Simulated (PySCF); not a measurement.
C3H10N2Si2 (SMILES N#C[SiH2]CCN[SiH3])

```xyz
17

N    -2.9897    2.0041    1.2529
C    -2.5456    0.9604    1.0909
Si   -1.7920   -0.7300    0.8180
C    -0.6696   -0.5764   -0.7082
C     0.2335    0.6660   -0.6919
N     1.0675    0.7718    0.4767
Si    2.4389   -0.2269    0.7493
H    -2.9050   -1.6526    0.5813
H    -1.0648   -1.0442    2.0508
H    -0.0361   -1.4632   -0.7748
H    -1.2740   -0.5505   -1.6175
H     0.8941    0.6364   -1.5637
H    -0.3879    1.5651   -0.7686
H     0.5494    1.0929    1.2807
H     2.1554   -1.6635    0.9350
H     3.0387    0.3077    1.9674
H     3.2805   -0.0851   -0.4388
```

Geometry: GFN2-xTB.

Level of theory: PBE0/pcSseg-1, SCF density, gas phase, non-relativistic (PySCF).

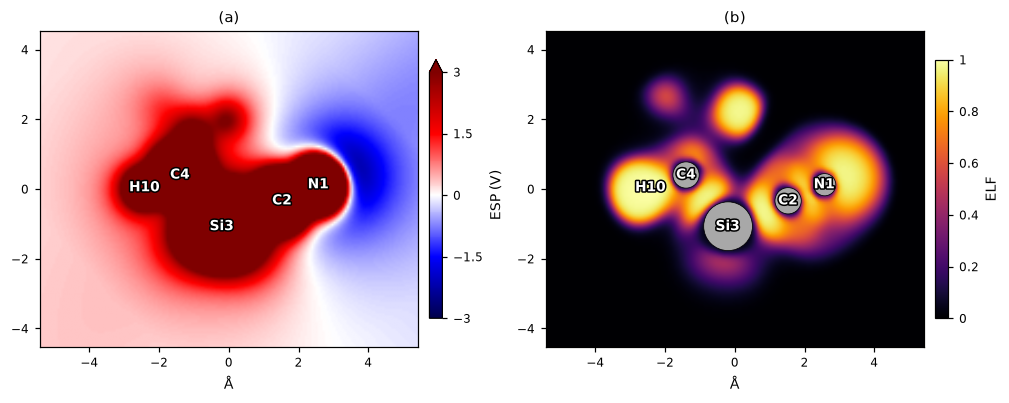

Figure 1. (a) molecular electrostatic potential; (b) electron localisation function on the plane of atoms C2, Si3 and C4. Grey discs cover the atomic cores in the ELF map.

> Read the bonding off the picture.

The plane passes through N, C, Si and H nuclei.
C–N (1.15 Å): the ELF peaks at about 0.85 between the atoms; a multiple bond.
C–Si (1.87 Å): the ELF peaks at about 1 between the atoms (localised, covalent bonding).
C–H (1.09 Å): the ELF climbs to about 1 towards the hydrogen, as it does in any bond to H: an ordinary covalent bond to hydrogen.
The ELF also peaks beside N1, away from the bonds: lone-pair regions.
In this plane, outside the dense part of the molecule, the potential is most negative (−2.1 V) near N1.

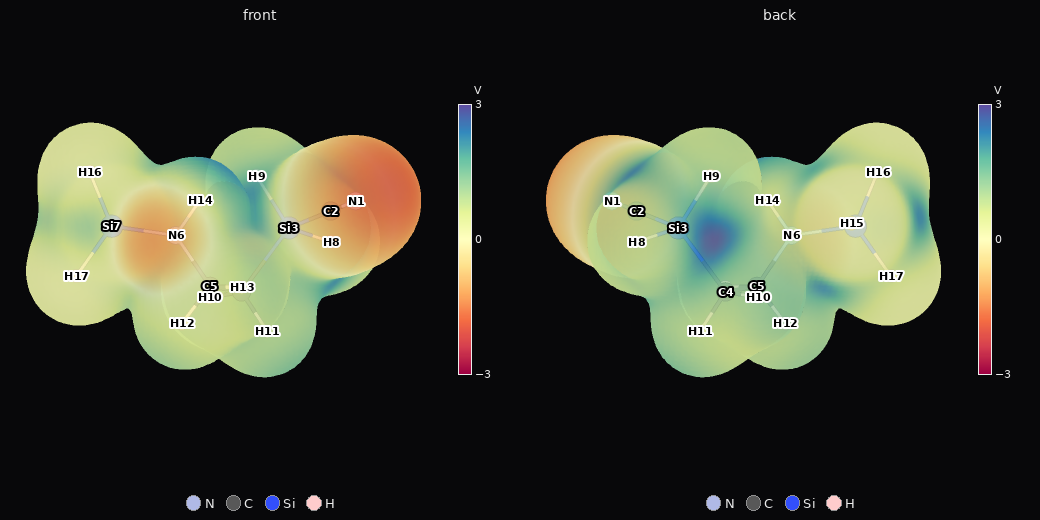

Figure 2. The electrostatic potential painted on the density surface at 0.004 e/bohr³, seen from the front and from behind; the colour scale runs from red (negative) to blue (positive).

> Which sites attract a positive test charge, and which a negative one?

A positive charge is drawn to the negative regions and a negative charge to the positive ones. The most negative region (about −1.9 V) lies over N1, the most positive (about +2.5 V) over Si3. N1 is a likely acceptor of a hydrogen bond.

> What dipole moment does the calculation give?

Its dipole moment is 3.45 D.

The PBE0/pcSseg-1 NMR shielding run behind this (17 atoms in its input) took 34 s of wall time on one thread of Arm Neoverse V2, with a peak memory of 0.83 GiB. The host was shared with other jobs.
